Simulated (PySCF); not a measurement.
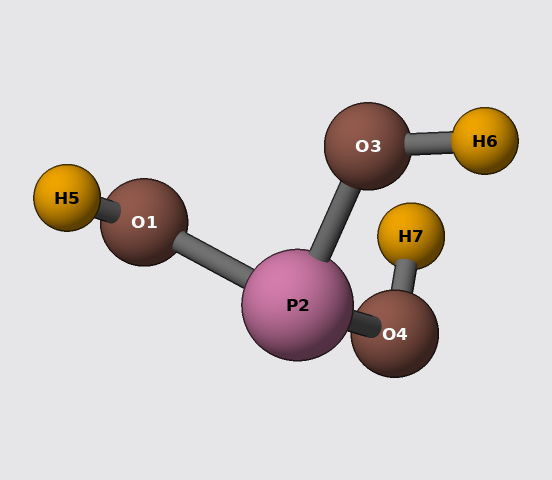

The questions are on isotropic NMR shieldings of the H atoms. Geometry: a distorted geometry made from a computed GFN2-xTB structure, not a minimum. Level of theory: GIAO PBE0/pcSseg-1 NMR shielding, non-relativistic, gas phase (PySCF 2.14.0).

Give the isotropic NMR shieldings of the H atoms atom by atom.

```
atom  σ (ppm)
  H5    29.10
  H6    25.06
  H7    28.04
```

The PBE0/pcSseg-1 NMR shielding run behind this (7 atoms in its input) took 5.5 s (wall time) on one thread (processor not recorded).
